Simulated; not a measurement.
**ZrAgW: from a guess to a relaxed structure**

Where does this trial cell of ZrAgW go when cell and atoms are let free?

Computed with an electronic-structure code (DFT PBE, scalar-relativistic, plane waves, PAW, unless a step's input says otherwise).

## 1. Starting point

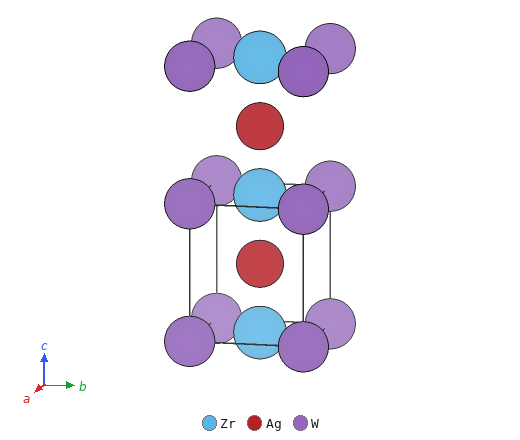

The starting structure, seen slightly off an axis (zirconium blue, silver red, tungsten purple). 1×1×2 cells are drawn. Atoms on the faces are drawn again on the opposite ones.

As a file:

```cif
data_structure
_symmetry_space_group_name_H-M 'P 1'
_symmetry_Int_Tables_number 1
_cell_length_a 3.8141
_cell_length_b 3.8141
_cell_length_c 4.5874
_cell_angle_alpha 90.000
_cell_angle_beta 90.000
_cell_angle_gamma 90.000
_cell_volume 66.73
loop_
_atom_site_label
_atom_site_type_symbol
_atom_site_fract_x
_atom_site_fract_y
_atom_site_fract_z
_atom_site_occupancy
Zr1 Zr 0.50000 0.50000 0.00000 1
Ag1 Ag 0.50000 0.50000 0.50000 1
W1 W 0.00000 0.00000 0.00000 1
```

A structure generator made this guess: random cell by space group and Wyckoff sites (P4/mmm, No. 123). Lengths come from tabulated atomic sizes and are only a guess.

## 2. A first look at the guess

input.yaml

```yaml
crystal:
  lattice:
    - [3.81412455, 0.0, 0.0]
    - [0.0, 3.81412455, 0.0]
    - [0.0, 0.0, 4.58735025]
  atoms:
    - { symbol: Zr, position: [0.5, 0.5, 0.0] }
    - { symbol: Ag, position: [0.5, 0.5, 0.5] }
    - { symbol: W, position: [0.0, 0.0, 0.0] }
basis:
  ecutwfc: 420
kpoints:
  mp_grid: { grid: [4, 4, 4] }
hamiltonian:
  xc: pbe
scf:
  occupations: { method: gaussian, width: 0.1 }
  lower_state_search: "off"
output:
  forces: true
  stress: true
  eigenvalues: true
```

Launch:

```console
dft run input.yaml --threads 1 --pin off --max-ram 2048MiB --backend cpu --events-out ev --progress --plain --runs-dir out
```

Output, cut to the lines that bear on the results:

```text
[...]
SCF converged after 7 iterations
Free energy (F): -22152.160575 eV
[...]
E sigma→0 (E₀):  -22152.153370 eV
Entropy (-TS):   -0.014410 eV (-4.803 meV/atom)
Fermi energy:    14.036109 eV
[...]
--- Forces (eV/Å), atoms counted from 1 ---
  atom   1  Zr    -0.00000000    -0.00000000    -0.00000000
  atom   2  Ag     0.00000000    -0.00000000    -0.00000000
  atom   3  W     -0.00000000     0.00000000     0.00000000
[...]
--- Stress (GPa, compression-positive) ---
       -5.168605      -0.000000      -0.000000
       -0.000000      -5.168605      -0.000000
       -0.000000      -0.000000      54.393565
  P = ⅓ Tr σ = 14.6855 GPa (146.855 kbar)
--- Band table (eV; the first three rows and the last of 18) ---
  k-point 0: bands = ["-79.2107", "-59.6147", "-43.2418", "-42.4535", "-42.4535", "-34.4437", "-23.9535", "-23.8949", "-23.8949", "-12.9309", "-12.4191", "-12.4191", "6.6567", "7.5936", "7.5936", "7.7153", "8.4642", "9.0163", "10.5438", "11.2860", "11.4337", "14.0738", "14.0738", [...]
[...]
```

Run time: 2.7 s. Hardware: 1 thread of Arm Neoverse V1, shared host; peak memory 0.34 GiB.

From the probe: pressure 14.7 GPa, largest force 0.00 eV/Å, gap on this mesh none (metal). A guess like this is first relaxed loosely on the coarse mesh.

## 3. Coarse relaxation

Changes to input.yaml since step 2:

```diff
@@ -22 +22,6 @@
   eigenvalues: true
+relax:
+  adjacent_minimum: "off"
+  f_tol: 0.04
+  max_steps: 70
+  cell: { stress_tol: 0.4 }
```

Launch:

```console
dft run input.yaml --threads 1 --pin off --max-ram 2048MiB --backend cpu --events-out ev --progress --plain --runs-dir out
```

Output:

```text
Warning: RAYON_NUM_THREADS=1 ignored (pool sized by the plan → 1); use --threads N
Engine: dft, aarch64-unknown-linux-gnu
Pseudopotentials: kind: paw
Pseudopotential: Zr, paw, valence charge 12, recommended cutoff 420 eV (normal), Zr.paw
Pseudopotential: Ag, paw, valence charge 19, recommended cutoff 420 eV (normal), Ag.paw
Pseudopotential: W, paw, valence charge 14, recommended cutoff 420 eV (normal), W.paw
Functional definition: PBE
  parameter kappa = 0.804
  parameter beta = 0.06672455060314922
  exchange = pbe_x(kappa = kappa, mu = beta*pi^2/3)
  correlation = pbe_c(beta = beta)
Crystal: 3 atoms, lattice volume = 66.735 Å³
Basis set: ecut = 420 eV, 1295 PW (Γ), exchange–correlation on 54×54×64 points (8 copies of the dense FFT grid, shifted against one another)
Bands: 27, of which v1, the nominal top of the filled ones, is band 23 counted from 1 (22 counted from 0)
Symmetry: 16 space group operations
Space group: P4/mmm (ITA 123), of the structure as read, at distance tolerance 4.1e-5 Å
k-points: 18 of 64
Non-local potential: Zr, projectors of the file, l = 0: 3, l = 1: 2, l = 2: 2, l = 3: 2
Non-local potential: Ag, projectors of the file, l = 0: 3, l = 1: 2, l = 2: 2, l = 3: 1
Non-local potential: W, projectors of the file, l = 0: 3, l = 1: 2, l = 2: 2, l = 3: 1
PAW form: soft (Blöchl's): semilocal exchange-correlation on the pseudo side does not see the compensation charge
PAW one-centre angular grid: Zr, 590 points (default); XC on 64 Gauss nodes
PAW one-centre angular grid: Ag, 590 points (default); XC on 64 Gauss nodes
PAW one-centre angular grid: W, 590 points (default); XC on 64 Gauss nodes
Initial density: superposition of atomic densities (neutral atoms: chi_scale 0, normalization atom), corrected by the library's trained network
Initial wavefunctions: pseudopotential atomic-orbital guess
Functional: x = pbe(κ = 0.804, μ = 0.2195149727645171), c = pbe(β = 0.06672455060314922)
SCF iter   1: F=—  HF=-22152.170213 eV  |F-HF|=—  |Δ(HF+E_count)|=         —  Δρ=1.19e-2  dr2=9.39e-2  ethr=1.77e-3  ⟨swp⟩=4.6  Hψ=1670  notcnv=0
preconditioner: auto → Kerker (q_TF=auto, 2.555 Å⁻¹)  [metal: Δε(μ)=0.102 eV  Ē_g=5.356 eV  σ=0.100 eV  W_gap=0.48  n_scr=18 (ndim 8)  ℏωp=20.8 eV  f_vac=0.000  D(μ)=2.97/eV (n_scr^D=28)]
SCF iter   2: F=—  HF=-22152.163852 eV  |F-HF|=—  |Δ(HF+E_count)|=   6.36e-3  Δρ=6.54e-3  dr2=2.94e-2  ethr=2.09e-4  ⟨swp⟩=1.0  Hψ=630  notcnv=0
preconditioner: auto → Resta (q_TF=auto, 2.555 Å⁻¹)  ε∞=16.2  [insulator: Δε(μ)=0.107 eV  Ē_g=5.338 eV  σ=0.100 eV  W_gap=0.52  n_scr=18 (ndim 8)  ℏωp=20.8 eV  f_vac=0.000  D(μ)=3.09/eV (n_scr^D=28)  ε∞_Penn≈16.2]
SCF iter   3: F=—  HF=-22152.160797 eV  |F-HF|=—  |Δ(HF+E_count)|=   3.05e-3  Δρ=1.27e-3  dr2=1.40e-3  ethr=6.54e-5  ⟨swp⟩=2.0  Hψ=551  notcnv=0
SCF iter   4: F=—  HF=-22152.160633 eV  |F-HF|=—  |Δ(HF+E_count)|=   1.64e-4  Δρ=4.44e-4  dr2=1.90e-4  ethr=3.10e-6  ⟨swp⟩=2.0  Hψ=651  notcnv=0
SCF iter   5: F=—  HF=-22152.160628 eV  |F-HF|=—  |Δ(HF+E_count)|=   5.76e-6  Δρ=1.52e-4  dr2=2.65e-5  ethr=4.22e-7  ⟨swp⟩=2.1  Hψ=587  notcnv=0
SCF iter   6: F=—  HF=-22152.160574 eV  |F-HF|=—  |Δ(HF+E_count)|=   5.37e-5  Δρ=4.68e-5  dr2=1.25e-6  ethr=5.89e-8  ⟨swp⟩=2.0  Hψ=647  notcnv=0
SCF iter   7: F=-22152.160575 eV  HF=-22152.160575 eV  |F-HF|=3.64e-8  |Δ(HF+E_count)|=   1.12e-6  Δρ=8.28e-6  dr2=4.11e-8  ethr=2.22e-10  ⟨swp⟩=3.5  Hψ=1937  notcnv=0
SCF 1 converged in 7 iterations: F = -22152.160575 eV  dr2 = 4.11e-8
relax step   1: F+E_penalty+E_count = -22152.16057499 eV  Δ(F+E_penalty+E_count) = +0.000e0 eV  max|allowed force component| = 9.256e-29 eV/Å  Δτ_max = 0.0000 Å  P = +14.685 GPa  Ω = 66.735 Å³  (7 SCF iters, dr2 threshold 1.00e-7 eV, accepted)
Crystal: 3 atoms, lattice volume = 69.142 Å³
Basis set: ecut = 420 eV, 1337 PW (Γ), exchange–correlation on 54×54×64 points (8 copies of the dense FFT grid, shifted against one another)
Initial density: handed on by an earlier stage of this run
Initial wavefunctions: those handed on with the density
iter 1 solved again at ethr=1.51e-4 eV; its pass at ethr=3.10e-3 eV (dr2=6.81e-2 eV) is discarded
SCF iter   1: F=—  HF=-22153.079797 eV  |F-HF|=—  |Δ(HF+E_count)|=         —  Δρ=7.09e-3  dr2=6.78e-2  ethr=1.51e-4  ⟨swp⟩=1.0  Hψ=2353  notcnv=0
preconditioner: auto → Resta (q_TF=auto, 2.540 Å⁻¹)  ε∞=16.6  [insulator: Δε(μ)=0.114 eV  Ē_g=5.187 eV  σ=0.100 eV  W_gap=0.50  n_scr=18 (ndim 8)  ℏωp=20.5 eV  f_vac=0.003  D(μ)=2.76/eV (n_scr^D=28)  ε∞_Penn≈16.6]
SCF iter   2: F=—  HF=-22153.068108 eV  |F-HF|=—  |Δ(HF+E_count)|=   1.17e-2  Δρ=3.29e-3  dr2=1.55e-2  ethr=1.51e-4  ⟨swp⟩=2.0  Hψ=535  notcnv=0
preconditioner: auto → Kerker (q_TF=auto, 2.540 Å⁻¹)  [metal: Δε(μ)=0.085 eV  Ē_g=5.123 eV  σ=0.100 eV  W_gap=0.39  n_scr=18 (ndim 8)  ℏωp=20.5 eV  f_vac=0.003  D(μ)=2.92/eV (n_scr^D=28)]
SCF iter   3: F=—  HF=-22153.064970 eV  |F-HF|=—  |Δ(HF+E_count)|=   3.14e-3  Δρ=9.31e-4  dr2=1.23e-3  ethr=3.44e-5  ⟨swp⟩=2.1  Hψ=619  notcnv=0
SCF iter   4: F=—  HF=-22153.064770 eV  |F-HF|=—  |Δ(HF+E_count)|=   2.00e-4  Δρ=2.45e-4  dr2=7.76e-5  ethr=2.74e-6  ⟨swp⟩=2.0  Hψ=642  notcnv=0
SCF iter   5: F=—  HF=-22153.064734 eV  |F-HF|=—  |Δ(HF+E_count)|=   3.54e-5  Δρ=9.62e-5  dr2=1.25e-5  ethr=1.72e-7  ⟨swp⟩=2.0  Hψ=655  notcnv=0
SCF iter   6: F=—  HF=-22153.064735 eV  |F-HF|=—  |Δ(HF+E_count)|=   1.06e-6  Δρ=2.55e-5  dr2=5.54e-7  ethr=2.77e-8  ⟨swp⟩=2.1  Hψ=623  notcnv=0
SCF iter   7: F=-22153.064736 eV  HF=-22153.064736 eV  |F-HF|=9.38e-9  |Δ(HF+E_count)|=   2.31e-7  Δρ=4.88e-6  dr2=1.42e-8  ethr=6.67e-10  ⟨swp⟩=5.1  Hψ=1802  notcnv=0
SCF 2 converged in 7 iterations: F = -22153.064736 eV  dr2 = 1.42e-8
relax step   2: F+E_penalty+E_count = -22153.06473557 eV  Δ(F+E_penalty+E_count) = -9.042e-1 eV  max|allowed force component| = 1.998e-29 eV/Å  Δτ_max = 0.0000 Å  P = +8.426 GPa  Ω = 69.142 Å³  energy of the carried Pulay correction = -1.104e-3 eV  (7 SCF iters, dr2 threshold 3.00e-7 eV, accepted)
Crystal: 3 atoms, lattice volume = 70.583 Å³
Basis set: ecut = 420 eV, 1377 PW (Γ), exchange–correlation on 54×54×64 points (8 copies of the dense FFT grid, shifted against one another)
iter 1 solved again at ethr=7.84e-5 eV; its pass at ethr=3.10e-3 eV (dr2=3.53e-2 eV) is discarded
SCF iter   1: F=—  HF=-22153.643188 eV  |F-HF|=—  |Δ(HF+E_count)|=         —  Δρ=5.82e-3  dr2=3.54e-2  ethr=7.84e-5  ⟨swp⟩=1.2  Hψ=2380  notcnv=0
preconditioner: auto → Kerker (q_TF=auto, 2.531 Å⁻¹)  [metal: Δε(μ)=0.087 eV  Ē_g=4.989 eV  σ=0.100 eV  W_gap=0.45  n_scr=20 (ndim 8)  ℏωp=20.3 eV  f_vac=0.008  D(μ)=2.79/eV (n_scr^D=20)]
SCF iter   2: F=—  HF=-22153.638002 eV  |F-HF|=—  |Δ(HF+E_count)|=   5.19e-3  Δρ=3.02e-3  dr2=1.02e-2  ethr=7.84e-5  ⟨swp⟩=1.9  Hψ=524  notcnv=0
preconditioner: auto → Resta (q_TF=auto, 2.531 Å⁻¹)  ε∞=17.7  [insulator: Δε(μ)=0.111 eV  Ē_g=4.950 eV  σ=0.100 eV  W_gap=0.56  n_scr=20 (ndim 8)  ℏωp=20.3 eV  f_vac=0.008  D(μ)=2.77/eV (n_scr^D=20)  ε∞_Penn≈17.7]
SCF iter   3: F=—  HF=-22153.636418 eV  |F-HF|=—  |Δ(HF+E_count)|=   1.58e-3  Δρ=7.54e-4  dr2=7.49e-4  ethr=2.26e-5  ⟨swp⟩=2.1  Hψ=620  notcnv=0
SCF iter   4: F=—  HF=-22153.636366 eV  |F-HF|=—  |Δ(HF+E_count)|=   5.23e-5  Δρ=2.35e-4  dr2=8.15e-5  ethr=1.66e-6  ⟨swp⟩=2.0  Hψ=662  notcnv=0
SCF iter   5: F=—  HF=-22153.636394 eV  |F-HF|=—  |Δ(HF+E_count)|=   2.73e-5  Δρ=8.31e-5  dr2=7.49e-6  ethr=1.81e-7  ⟨swp⟩=2.0  Hψ=644  notcnv=0
SCF iter   6: F=—  HF=-22153.636396 eV  |F-HF|=—  |Δ(HF+E_count)|=   2.12e-6  Δρ=2.15e-5  dr2=3.58e-7  ethr=1.66e-8  ⟨swp⟩=2.0  Hψ=622  notcnv=0
SCF iter   7: F=-22153.636396 eV  HF=-22153.636396 eV  |F-HF|=1.43e-8  |Δ(HF+E_count)|=   3.02e-7  Δρ=4.85e-6  dr2=1.37e-8  ethr=6.67e-10  ⟨swp⟩=4.8  Hψ=1756  notcnv=0
SCF 3 converged in 7 iterations: F = -22153.636396 eV  dr2 = 1.37e-8
relax step   3: F+E_penalty+E_count = -22153.63639594 eV  Δ(F+E_penalty+E_count) = -5.717e-1 eV  max|allowed force component| = 5.719e-30 eV/Å  Δτ_max = 0.0000 Å  P = +5.450 GPa  Ω = 70.583 Å³  energy of the carried Pulay correction = -1.935e-3 eV  (7 SCF iters, dr2 threshold 3.00e-7 eV, accepted)
[... 12 lines left out ...]
relax step   4: F+E_penalty+E_count = -22153.94676131 eV  Δ(F+E_penalty+E_count) = -3.104e-1 eV  max|allowed force component| = 4.102e-29 eV/Å  Δτ_max = 0.0000 Å  P = +2.561 GPa  Ω = 72.959 Å³  energy of the carried Pulay correction = -3.021e-3 eV  (7 SCF iters, dr2 threshold 3.00e-7 eV, accepted)
[... 12 lines left out ...]
relax step   5: F+E_penalty+E_count = -22154.06320627 eV  Δ(F+E_penalty+E_count) = -1.164e-1 eV  max|allowed force component| = 4.339e-30 eV/Å  Δτ_max = 0.0000 Å  P = +0.107 GPa  Ω = 75.617 Å³  energy of the carried Pulay correction = -4.166e-3 eV  (7 SCF iters, dr2 threshold 3.00e-7 eV, accepted)
[... 11 lines left out ...]
relax step   6: F+E_penalty+E_count = -22154.06944430 eV  Δ(F+E_penalty+E_count) = -6.238e-3 eV  max|allowed force component| = 6.442e-30 eV/Å  Δτ_max = 0.0000 Å  P = -0.251 GPa  Ω = 76.110 Å³  energy of the carried Pulay correction = -4.431e-3 eV  (6 SCF iters, dr2 threshold 3.00e-7 eV, accepted)
[... 12 lines left out ...]
relax step   7: F+E_penalty+E_count = -22154.09356150 eV  Δ(F+E_penalty+E_count) = -2.412e-2 eV  max|allowed force component| = 7.034e-30 eV/Å  Δτ_max = 0.0000 Å  P = +0.306 GPa  Ω = 76.110 Å³  stress off target by 1.32e0 GPa  SCF on the basis re-selected at this cell (its energy is not comparable with the rows above)  (7 SCF iters)
[... 12 lines left out ...]
relax step   8: F+E_penalty+E_count = -22154.09681561 eV  Δ(F+E_penalty+E_count) = -3.254e-3 eV  max|allowed force component| = 4.667e-30 eV/Å  Δτ_max = 0.0000 Å  P = +0.074 GPa  Ω = 76.584 Å³  energy of the carried Pulay correction = -1.060e-4 eV  (6 SCF iters, dr2 threshold 3.00e-7 eV, accepted)
iter 1 solved again at ethr=1.02e-7 eV; its pass at ethr=3.10e-3 eV (dr2=4.58e-5 eV) is discarded
SCF iter   1: F=—  HF=-22154.096943 eV  |F-HF|=—  |Δ(HF+E_count)|=         —  Δρ=4.88e-5  dr2=1.81e-7  ethr=1.02e-7  ⟨swp⟩=3.1  Hψ=3071  notcnv=0
preconditioner: auto → LDOS  [metal: Δε(μ)=0.026 eV  Ē_g=4.500 eV  σ=0.100 eV  W_gap=0.15  n_scr=20 (ndim 8)  ℏωp=19.4 eV  f_vac=0.018  D(μ)=5.82/eV (n_scr^D=58)  β→1.0]
SCF iter   2: F=—  HF=-22154.096927 eV  |F-HF|=—  |Δ(HF+E_count)|=   1.63e-5  Δρ=8.32e-6  dr2=4.48e-8  ethr=4.02e-10  ⟨swp⟩=2.1  Hψ=889  notcnv=0
SCF iter   3: F=—  HF=-22154.096927 eV  |F-HF|=—  |Δ(HF+E_count)|=   6.57e-9  Δρ=4.63e-6  dr2=1.36e-8  ethr=9.96e-11  ⟨swp⟩=2.0  Hψ=881  notcnv=0
SCF iter   4: F=—  HF=-22154.096927 eV  |F-HF|=—  |Δ(HF+E_count)|=   5.80e-9  Δρ=1.97e-6  dr2=2.12e-9  ethr=3.01e-11  ⟨swp⟩=2.0  Hψ=585  notcnv=0
SCF iter   5: F=-22154.096927 eV  HF=-22154.096927 eV  |F-HF|=6.44e-10  |Δ(HF+E_count)|=   4.56e-9  Δρ=6.39e-7  dr2=2.02e-10  ethr=4.27e-12  ⟨swp⟩=4.2  Hψ=1565  notcnv=0
SCF 9 converged in 5 iterations: F = -22154.096927 eV  dr2 = 2.02e-10
relax step   9: F+E_penalty+E_count = -22154.09692675 eV  Δ(F+E_penalty+E_count) = -1.111e-4 eV  max|allowed force component| = 4.076e-30 eV/Å  Δτ_max = 0.0000 Å  P = +0.073 GPa  Ω = 76.584 Å³  stress off target by 2.66e-1 GPa  SCF on the basis re-selected at this cell (its energy is not comparable with the rows above)  (5 SCF iters)
basis re-selected at this cell: Δ(F+E_penalty+E_count) = -1.111e-4 eV, ΔP = -0.001 GPa vs the last step (what re-selecting the basis moved, of the pressure what is left beyond the Pulay correction that the steps carried, after the strain that the cell walked since its last selection, with what the two solves' SCF thresholds leave and, on support functions, any second-order correction that the steps lacked; it is no measure of the basis error at this ecutwfc). This SCF's stress stands 2.66e-1 GPa from its target on what of the cell is left free (relax.cell.stress_tol is 4.00e-1 GPa) and its largest allowed force component is 4.08e-30 eV/Å (relax.f_tol is 4.00e-2 eV/Å): within both
SCF converged after 5 iterations
Free energy (F): -22154.096927 eV
Harris-Foulkes:  -22154.096927 eV  (|F-HF|=6.44e-10)
Internal energy: -22154.067806 eV  (E = F + TS)
E sigma→0 (E₀):  -22154.082366 eV
Entropy (-TS):   -0.029121 eV (-9.707 meV/atom)
Fermi energy:    11.309149 eV
--- Per-component energies (eV) ---
  E_band       = -690.015317
  E_kinetic    = 1309.816190
  E_local      = -4916.223029  (includes V_loc(G=0)·N_el)
  E_nonlocal   = 168.165073
  E_hartree    = 2013.737430
  E_xc         = -608.881184
  E_vxc        = -658.554380  (∫ρ·V_xc dr)
  E_paw        = -15421.301356  (= ΣΔE_a)
  E_vpaw       = -620.694987  (= ΣTr[D̂ρ^β])
  E_aug_tail   = 0.000274  (compensation charges beyond the density's cutoff)
  E_ewald      = -4699.381205
  E_smearing   = -0.029121  (= −TS)
  E_closure    = 0.000000  (closes the sum)
  Σ components = -22154.096927   (vs F -22154.096927, Δ=0.00e0)
--- Forces (eV/Å), atoms counted from 1 ---
  atom   1  Zr    -0.00000000     0.00000000     0.00000000
  atom   2  Ag    -0.00000000     0.00000000     0.00000000
  atom   3  W      0.00000000    -0.00000000     0.00000000
  max |Σ_I F_I| component: 1.05e-29 eV/Å
--- Stress (GPa, compression-positive) ---
       -0.023549       0.000000      -0.000000
        0.000000      -0.023549      -0.000000
       -0.000000      -0.000000       0.266092
  P = ⅓ Tr σ = 0.0730 GPa (0.730 kbar)
--- Band table (eV; the first three rows and the last of 18) ---
  k-point 0: bands = ["-80.1140", "-62.2237", "-43.7805", "-43.5111", "-43.5111", "-36.8087", "-26.5701", "-26.5701", "-26.5230", "-14.9314", "-14.8688", "-14.8688", "5.6981", "6.8388", "6.9624", "7.4012", "7.4012", "7.6536", "7.9266", "8.4066", "8.4375", "11.0037", "11.0037", "11.8410", "13.3591", "15.8909", "15.8909"]
  k-point 1: bands = ["-80.1140", "-62.2237", "-43.7806", "-43.5111", "-43.5111", "-36.8080", "-26.5701", "-26.5701", "-26.5230", "-14.9393", "-14.8689", "-14.8689", "5.9555", "7.0046", "7.0310", "7.4785", "7.4785", "7.5725", "7.9494", "8.3324", "8.4117", "10.7862", "10.8129", "10.8129", "13.8468", "15.7607", "15.7607"]
  k-point 2: bands = ["-80.1140", "-62.2237", "-43.7808", "-43.5111", "-43.5111", "-36.8073", "-26.5701", "-26.5701", "-26.5231", "-14.9471", "-14.8691", "-14.8691", "6.2561", "7.1299", "7.2023", "7.4612", "7.5626", "7.5626", "7.9750", "8.2984", "8.3831", "9.9270", "10.6218", "10.6218", "13.9155", "15.6667", "15.6667"]
  k-point 17: bands = ["-80.1139", "-62.2215", "-43.7804", "-43.5140", "-43.5140", "-36.7949", "-26.6288", "-26.6288", "-26.5142", "-14.9421", "-14.9421", "-14.9266", "7.3119", "7.3119", "7.3693", "7.5002", "8.1456", "8.7521", "8.7781", "8.7781", "9.4016", "11.8474", "12.4103", "12.8704", "13.4082", "14.2371", "14.2371"]
--- Relaxed structure (7 steps of the walk, 7 accepted, 2 SCFs on fresh bases) ---
  F+E_penalty+E_count = -22154.09692675 eV   max|allowed force component| = 4.076e-30 eV/Å   (the final SCF, on the basis selected at the relaxed cell)
  cell:  # Å, volume = 76.5841 Å³
    - [3.694521031746103, 1.0979179717223854e-33, 2.6712196605847525e-33]
    - [1.0979179717223854e-33, 3.694521031746103, -1.0526430038163076e-33]
    - [4.0840123997988285e-33, -1.2660420716249263e-33, 5.610769285288667]
  atoms:
    - { symbol: Zr, position: [0.5, 0.5, -3.3879258824136566e-35] }
    - { symbol: Ag, position: [0.5, 0.5, 0.5] }
    - { symbol: W, position: [-6.311834862561174e-36, 1.5832185780257613e-34, 3.6926888803072567e-35] }
```

It took 25 s on 1 thread of Arm Neoverse V1, shared host; peak memory 0.37 GiB.

Relaxation path:

```
step  energy from step 1 (eV/cell)  largest force component (eV/Å)  pressure (GPa)  volume (Å³)
   1                        0.0000                          0.0000           14.69        66.73
   2                       -0.9042                          0.0000            8.43        69.14
   3                       -1.4758                          0.0000            5.45        70.58
   4                       -1.7862                          0.0000            2.56        72.96
   5                       -1.9026                          0.0000            0.11        75.62
   6                       -1.9089                          0.0000           -0.25        76.11
   7                       -1.9330                          0.0000            0.31        76.11
   8                       -1.9362                          0.0000            0.07        76.58
   9                       -1.9364                          0.0000            0.07        76.58
```

Step 1 is the start. Steps 7, 9 each repeat the geometry before them on a plane-wave basis chosen anew, so the energy can jump there without any move.

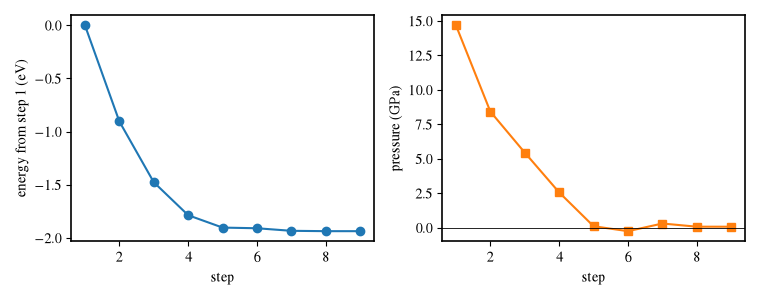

Energy and pressure along the relaxation.

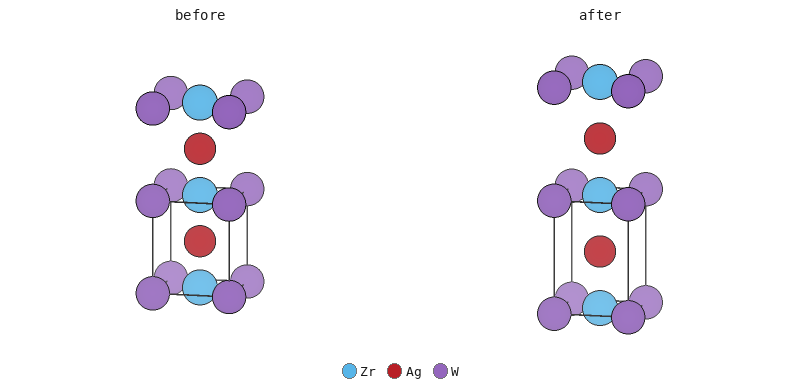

Before and after, at one scale.

|  | before | after | change |
| --- | --- | --- | --- |
| a (Å) | 3.814 | 3.695 | -3.1 % |
| b (Å) | 3.814 | 3.695 | -3.1 % |
| c (Å) | 4.587 | 5.611 | +22.3 % |
| volume (Å³/atom) | 22.24 | 25.53 | +14.8 % |
| shortest distance (Å) | 2.294 | 2.612 | +13.9 % |
| space group (0.01 Å) | P4/mmm | P4/mmm | same |

The run keeps the 16 symmetry operations of the start, so it could not have lowered the symmetry.

[end of part 1 of 2]
